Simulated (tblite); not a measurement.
**AuH2BrO (SMILES [OH2+][Au-][Br]) at 4 levels**

We compute a comparison of 4 runs (GFN2-xTB, GFN1-xTB, IPEA1-xTB) of AuH2BrO. Input form: a Python script.

Program for the calculation: tblite 0.8.0.

1 further run of the same task is left out (set aside as unsound or not needed).

**1. Starting point**

The species is AuH2BrO (5 atoms), meant as a singlet with charge 0. As SMILES, `[OH2+][Au-][Br]`. Geometry: relaxed at PBE0-D4/def2-TZVP. This is one conformer, not always the lowest.

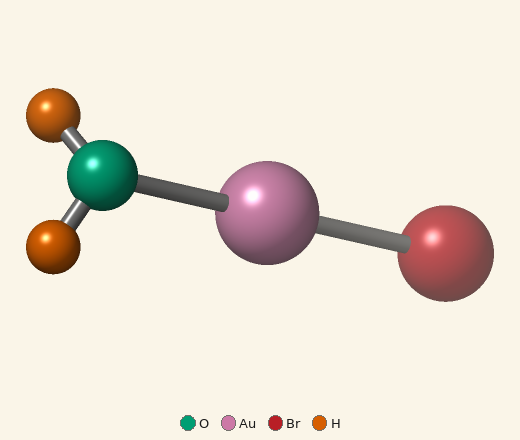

Viewed from a chosen angle; oxygen teal, gold pink, bromine red, hydrogen orange.

**2. A calculation of the kind “dissociation” at GFN2-xTB (run 1)**

molecule.xyz

```xyz
5

O     -0.767500     0.823600    -0.430300
Au     0.756400    -0.410400     0.488500
Br     2.407300    -1.738200     1.485100
H     -1.652000     0.563200    -0.152200
H     -0.744200     0.761900    -1.391100
```

script.py

```python
"""GFN2-xTB bond snapping energies"""
import json
import numpy as np
from tblite.interface import Calculator
from tblite.interface import symbols_to_numbers

symbols = list(map(str, np.loadtxt("molecule.xyz", skiprows=2, usecols=0, dtype=str, ndmin=1)))
numbers = np.array(symbols_to_numbers(symbols))
positions = np.loadtxt("molecule.xyz", skiprows=2, usecols=(1, 2, 3), ndmin=2) / 0.529177210903

def run(atoms, charge, uhf):
    tb = Calculator("GFN2-xTB", numbers[atoms], positions[atoms], charge=charge, uhf=uhf)
    tb.set("verbosity", 0)
    tb.add("spin-polarization", 1.0)
    return tb.singlepoint()

result = run(list(range(len(numbers))), 0, 0)
a, b = [0, 1, 2, 3], [4]  # atoms on either side of the bond
channels = [[0, 1, 0, 1], [1, 0, -1, 0]]  # charge and unpaired electrons of a, then of b
print(f"whole molecule: E = {result.get('energy'):.8f} Eh")
print("fragment a:", " ".join(symbols[i] for i in a), "  fragment b:", " ".join(symbols[i] for i in b))
de = []
for qa, na, qb, nb in channels:
    ea, eb = run(a, qa, na).get("energy"), run(b, qb, nb).get("energy")
    de.append(float(ea + eb - result.get("energy")))
    print(f"a({qa:+d}, {na}) + b({qb:+d}, {nb}): E(a) = {ea:.6f}, E(b) = {eb:.6f} Eh, snapping energy {de[-1] * 627.5095:.3f} kcal/mol")
out = {k: np.asarray(result.get(k)).tolist() for k in ("energy", "gradient", "charges", "dipole", "orbital-energies", "orbital-occupations")}
out.update(symbols=symbols, positions=(positions * 0.529177210903).tolist(), snap=de)
json.dump(out, open("results.json", "w"))
```

On the command line:

```console
$ python script.py
```

Output:

```text
whole molecule: E = -13.07390275 Eh
fragment a: O Au Br H   fragment b: H
a(+0, 1) + b(+0, 1): E(a) = -12.501448, E(b) = -0.429295 Eh, snapping energy 89.834 kcal/mol
a(+1, 0) + b(-1, 0): E(a) = -11.930280, E(b) = -0.610747 Eh, snapping energy 334.385 kcal/mol
```

Wall time 0.73 s (1 thread of Intel Xeon at 2.50GHz (Skylake/Cascade Lake), shared host).

**3. A calculation of the kind “dissociation” at GFN1-xTB (run 2)**

molecule.xyz is that of step 2.

run.py

```python
import json
import numpy as np
from tblite.interface import Calculator
from tblite.interface import symbols_to_numbers

symbols = list(map(str, np.loadtxt("molecule.xyz", skiprows=2, usecols=0, dtype=str, ndmin=1)))
numbers = np.array(symbols_to_numbers(symbols))
positions = np.loadtxt("molecule.xyz", skiprows=2, usecols=(1, 2, 3), ndmin=2) / 0.5291772

def run(atoms, charge, uhf):
    xtb = Calculator("GFN1-xTB", numbers[atoms], positions[atoms], charge=charge, uhf=uhf)
    xtb.set("verbosity", 0)
    xtb.add("spin-polarization", 1.0)
    return xtb.singlepoint()

result = run(list(range(len(numbers))), 0, 0)
a, b = [0, 1, 3, 4], [2]  # atoms on either side of the bond
channels = [[0, 1, 0, 1], [1, 0, -1, 0], [-1, 0, 1, 0]]  # charge and unpaired electrons of a, then of b
print(f"whole molecule: E = {result.get('energy'):.8f} Eh")
print("fragment a:", " ".join(symbols[i] for i in a), "  fragment b:", " ".join(symbols[i] for i in b))
de = []
for qa, na, qb, nb in channels:
    ea, eb = run(a, qa, na).get("energy"), run(b, qb, nb).get("energy")
    de.append(float(ea + eb - result.get("energy")))
    print(f"a({qa:+d}, {na}) + b({qb:+d}, {nb}): E(a) = {ea:.6f}, E(b) = {eb:.6f} Eh, snapping energy {de[-1] * 27.211386:.3f} eV")
out = {k: np.asarray(result.get(k)).tolist() for k in ("energy", "gradient", "charges", "dipole", "orbital-energies", "orbital-occupations")}
out.update(symbols=symbols, positions=(positions * 0.529177210903).tolist(), snap=de)
json.dump(out, open("results.json", "w"))
```

On the command line:

```console
$ python run.py
```

Output:

```text
whole molecule: E = -13.61982422 Eh
fragment a: O Au H H   fragment b: Br
a(+0, 1) + b(+0, 1): E(a) = -9.666772, E(b) = -3.824877 Eh, snapping energy 3.488 eV
a(+1, 0) + b(-1, 0): E(a) = -9.178373, E(b) = -3.957114 Eh, snapping energy 13.179 eV
a(-1, 0) + b(+1, 0): E(a) = -9.782960, E(b) = -3.051921 Eh, snapping energy 21.359 eV
```

Wall time 0.74 s (1 thread of Intel Xeon at 2.50GHz (Skylake/Cascade Lake), shared host).

Run 3 isn't shown in full; the table further down has it.

**4. A calculation of the kind “dissociation” at IPEA1-xTB (run 4)**

run.py

```python
import json
import numpy as np
from tblite.interface import Calculator

symbols = ["O", "Au", "Br", "H", "H"]
numbers = np.array([8, 79, 35, 1, 1])
positions = np.array([  # bohr
    [-1.450365, 1.556378, -0.813149],
    [1.429389, -0.775544, 0.923131],
    [4.549138, -3.284722, 2.806432],
    [-3.121828, 1.064294, -0.287616],
    [-1.406334, 1.439782, -2.628798],
])

def run(atoms, charge, uhf):
    calculator = Calculator("IPEA1-xTB", numbers[atoms], positions[atoms], charge=charge, uhf=uhf)
    calculator.set("verbosity", 0)
    calculator.add("spin-polarization", 1.0)
    return calculator.singlepoint()

sp = run(list(range(len(numbers))), 0, 0)
a, b = [0, 1, 2, 3], [4]  # atoms on either side of the bond
channels = [[0, 1, 0, 1], [1, 0, -1, 0]]  # charge and unpaired electrons of a, then of b
print(f"whole molecule: E = {sp.get('energy'):.8f} Eh")
print("fragment a:", " ".join(symbols[i] for i in a), "  fragment b:", " ".join(symbols[i] for i in b))
de = []
for qa, na, qb, nb in channels:
    ea, eb = run(a, qa, na).get("energy"), run(b, qb, nb).get("energy")
    de.append(float(ea + eb - sp.get("energy")))
    print(f"a({qa:+d}, {na}) + b({qb:+d}, {nb}): E(a) = {ea:.6f}, E(b) = {eb:.6f} Eh, snapping energy {de[-1] * 27.211386:.3f} eV")
out = {k: np.asarray(sp.get(k)).tolist() for k in ("energy", "gradient", "charges", "dipole", "orbital-energies", "orbital-occupations")}
out.update(symbols=symbols, positions=(positions * 0.529177210903).tolist(), snap=de)
json.dump(out, open("results.json", "w"))
```

On the command line:

```console
$ python run.py
```

Output:

```text
whole molecule: E = -13.86713865 Eh
fragment a: O Au Br H   fragment b: H
a(+0, 1) + b(+0, 1): E(a) = -13.200987, E(b) = -0.422487 Eh, snapping energy 6.630 eV
a(+1, 0) + b(-1, 0): E(a) = -12.640989, E(b) = -0.620929 Eh, snapping energy 16.469 eV
```

Run time: 0.77 s. Hardware: 1 thread of Intel Xeon at 2.50GHz (Skylake/Cascade Lake), shared host.

**5. All runs side by side**

```
run                    level       fragment atoms  spin polarization  energy (Eh)  dipole moment (D)  HOMO energy (eV)  LUMO energy (eV)  wall time
  1                 GFN2-xTB  ((1, 2, 3, 4), (5))                  1   -13.073903              11.11             -9.81             -4.29     0.73 s
  2                 GFN1-xTB  ((1, 2, 4, 5), (3))                  1   -13.619824               8.28            -10.37             -6.18     0.74 s
  3  GFN1-xTB (GBSA toluene)  ((1, 2, 3, 5), (4))                  –   -13.629979               8.51            -10.50             -6.08     0.39 s
  4                IPEA1-xTB  ((1, 2, 3, 4), (5))                  1   -13.867139               8.25            -10.51             -8.63     0.77 s
```

**6. Results**

| quantity | value |
| --- | --- |
| run 4: total energy | -13.86714 Eh |
| run 4: dipole moment | 8.25 D |
| run 4: HOMO energy | -10.51 eV |
| run 4: LUMO energy | -8.63 eV |
| run 4: HOMO–LUMO gap | 1.88 eV |
| run 4: largest force on an atom | 0.481 eV/Å |

What this shows: The dipole moment (its size) runs from 8.25 D (IPEA1-xTB) to 11.11 D (GFN2-xTB). The HOMO–LUMO gap runs from 1.88 eV (IPEA1-xTB) to 5.51 eV (GFN2-xTB). Force-field and semi-empirical energies have zeros of their own, so their totals don't compare. All runs together took 2.6 s, the longest 0.77 s.
